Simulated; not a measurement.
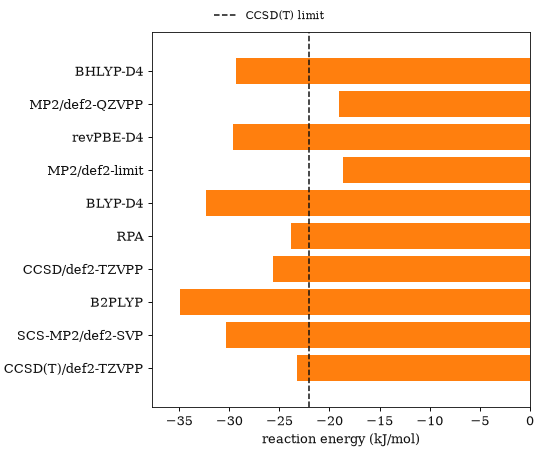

Electronic reaction energy of C₂H₁₀InN₃ (C[N](C)[In]([NH2])[NH2]) + H₂O (O) → InN₂H₅O ([NH2][In]([NH2])[OH]) + C₂H₇N (CNC) (SMILES in brackets) at several levels (functionals in def2-TZVPP unless a basis is named), isolated molecules at PBE0-D4 triple-zeta geometries, minima by their frequencies, no zero-point or thermal terms. The line is frozen-core CCSD(T) at the basis limit (MP2 extrapolated from triple and quadruple zeta, plus CCSD(T) less MP2 in a smaller set). RPA and B2PLYP hold a correlation term that converges slowly with the basis, so part of the distance to the limit is basis error. No dispersion term is added to B2PLYP. The distance of MP2/def2-QZVPP, CCSD/def2-TZVPP, SCS-MP2/def2-SVP and CCSD(T)/def2-TZVPP to the limit includes basis error. Core potentials past Kr.

> What range do the values span, the line included?

From −34.9 kJ/mol (B2PLYP) to −18.7 kJ/mol (MP2/def2-limit).

> Which level comes closest to the line (CCSD(T) limit), and which misses most?

Closest CCSD(T)/def2-TZVPP (−23.2 kJ/mol), against −22.1 kJ/mol; farthest B2PLYP (−34.9 kJ/mol).

Known limits of this run: outer-core shells are correlated without core-valence functions, which makes the correlated values less sure; spin-orbit coupling is left out, and with In it can shift these values; one conformer of each flexible molecule.
